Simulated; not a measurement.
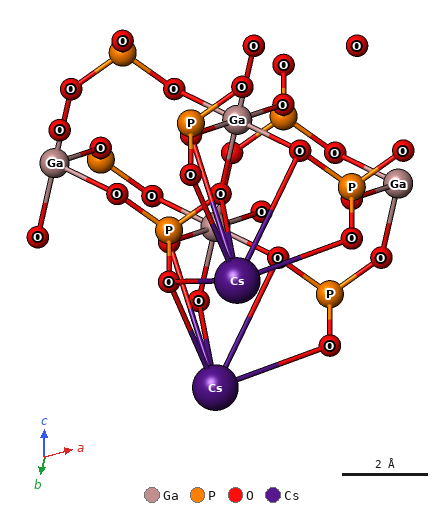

Crystalline CsGaP2O8 (a generated structure, set up in P-3), before the relaxation. Style: ball-and-stick. Shown: the atoms within 5.0 Å of the atom that moves most (axes of the cell of the calculation), from a free direction.

The start is a swapped structure.

All numbers below come from an electronic-structure code, DFT, PAW plane waves, r2SCAN.

Input file:
```yaml
crystal:
  lattice:
    - [4.713542, 0.0, 0.0]
    - [-2.356771, 4.082051, 0.0]
    - [0.0, 0.0, 9.013625]
  atoms:
    - { symbol: Ga, position: [0.0, 0.0, 0.5] }
    - { symbol: P, position: [0.33333, 0.66667, 0.6881] }
    - { symbol: P, position: [0.66667, 0.33333, 0.3119] }
    - { symbol: O, position: [0.33333, 0.66667, 0.848] }
    - { symbol: O, position: [0.66667, 0.33333, 0.152] }
    - { symbol: O, position: [0.351, 0.056, 0.3754] }
    - { symbol: O, position: [0.944, 0.295, 0.3754] }
    - { symbol: O, position: [0.705, 0.649, 0.3754] }
    - { symbol: O, position: [0.649, 0.944, 0.6246] }
    - { symbol: O, position: [0.056, 0.705, 0.6246] }
    - { symbol: O, position: [0.295, 0.351, 0.6246] }
    - { symbol: Cs, position: [0.0, 0.0, 0.0] }
  symmetry: { tolerance: 0.0003 }
kpoints:
  mp_grid: { grid: [5, 5, 2], shift: [0, 0, 0] }
magnetization:
  spin_polarized: false
scf:
  occupations: { method: fermi_dirac, width: 0.0437 }
  lower_state_search: "off"
hamiltonian:
  pseudopotentials: { kind: paw }
  xc: r2scan
basis:
  ecutwfc: 500
  fft_grid_basis: typed
relax:
  max_steps: 40
  f_tol: 0.03
output:
  forces: true
  stress: true
  eigenvalues: true
  bader: false
  populations: true
  elf: true
  write_potential: true
  volumetric_format: npy
  dos:
    e_range: [-12, 8]
    de: 0.05
    projected: { site_lists: { Cs: [Cs], Ga: [Ga], O: [O], P: [P] } }
  write_density: true
checkpoint:
  read: saved_state
```

Launched with:
```bash
dft run input.yaml --threads 2 --pin off --max-ram 2560MiB --backend cpu --events-out ev --progress --plain --runs-dir out
```

> Where does the relaxation end?

The largest moves, 0.082 Å, are those of O6, O7, O8, O9, O10 and O11. O7 goes along [3 1 −2]. Largest moves by element: O 0.082 Å, P 0.001 Å. Ga and Cs stay in place. The cell doesn't change. Near-neighbour distances that change, for instance: P2–O4 1.441 → 1.517 Å, O10–Cs12 3.717 → 3.648 Å, O4–Cs12 3.047 → 3.014 Å, Ga1–O10 1.906 → 1.934 Å. Among the angles between lasting bonds that change: Ga1–O11–P2 138.6° → 135.0°, O9–P2–O10 106.7° → 109.8°, O4–P2–O9 112.1° → 109.1°. The space group stays P-3 (No. 147). The energy falls by 37.7 meV per atom in 4 accepted moves (5 points after the start). The largest force component goes from 3.9 to 0.028 eV/Å. 1 step only repeated the SCF at the same geometry. The run took 2.1 min on 2 threads of Arm Neoverse N1, with other jobs on the host, peak memory 1 GiB.

Step by step:

| step | E − E(0), meV/atom | largest force component, eV/Å | note |
| --- | --- | --- | --- |
| 0 | 0.00 | 3.9339 |  |
| 1 | -23.56 | 2.1937 |  |
| 2 | -33.36 | 1.0039 |  |
| 3 | -37.50 | 0.1710 |  |
| 4 | -37.75 | 0.0284 |  |
| 5 | -37.75 | 0.0283 | same geometry, SCF repeated |

The structure at the end:

```
Ga P O Cs
1.0
     4.71354    0.00000    0.00000
    -2.35677    4.08205    0.00000
     0.00000    0.00000    9.01362
Ga P O Cs
1 2 8 1
Direct
  0.00000 0.00000 0.50000
  0.33333 0.66667 0.68798
  0.66667 0.33333 0.31202
  0.33333 0.66667 0.85629
  0.66667 0.33333 0.14371
  0.34343 0.04541 0.36776
  0.95459 0.29802 0.36776
  0.70198 0.65657 0.36776
  0.65657 0.95459 0.63224
  0.04541 0.70198 0.63224
  0.29802 0.34343 0.63224
  0.00000 0.00000 0.00000
```

The end point in the same view:

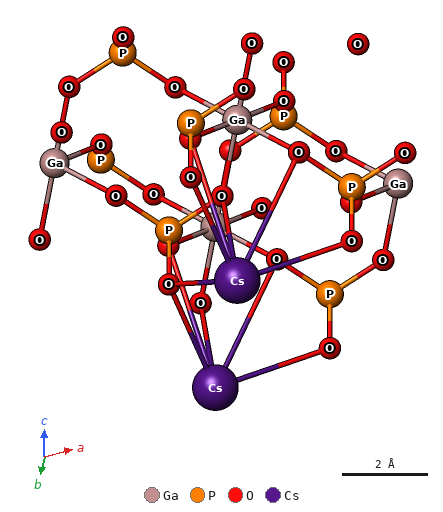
